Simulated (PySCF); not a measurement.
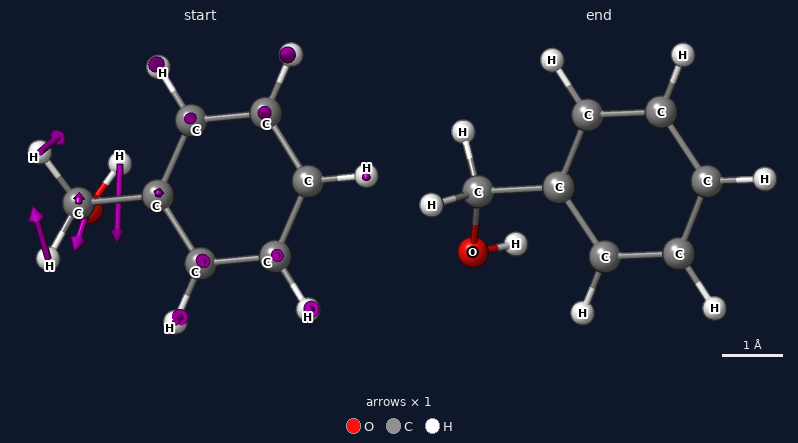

The structure of C₇H₈O before (left) and after (right) a relaxation, at one scale. The purple arrows give the displacements, at their true length.

The picture is a ball-and-stick view, seen at a tilt.

The start comes from GFN2-xTB.

Level of theory: PySCF 2.14.0, density-fitted response routines, PBE0-D3(BJ)/def2-SVP geometry optimisation, gas phase. 

Q: Describe what moved and what it gained.

A: An H atom moves most after the best rigid fit: 1.34 Å. Largest moves by element: H 1.34 Å, O 0.86 Å, C 0.33 Å. Near-neighbour distances that change, for instance: C–O 1.415 → 1.400 Å, C–H 1.080 → 1.093 Å, C–H 1.092 → 1.104 Å, C–C 1.384 → 1.394 Å. Bond angles that change, for instance: H–C–H 108.7° → 106.1°, O–C–H 110.1° → 112.2°. Among other motions, torsion angles change about C–C by about 60°. The energy falls by 11.2 kJ/mol in 11 geometry steps. Largest force component: 0.74 eV/Å at the start, 0.015 eV/Å at the end.

Time and hardware: the PBE0-D3(BJ)/def2-SVP geometry optimisation behind this (16 atoms in its input) needed 1.7 min on one thread (processor not recorded).
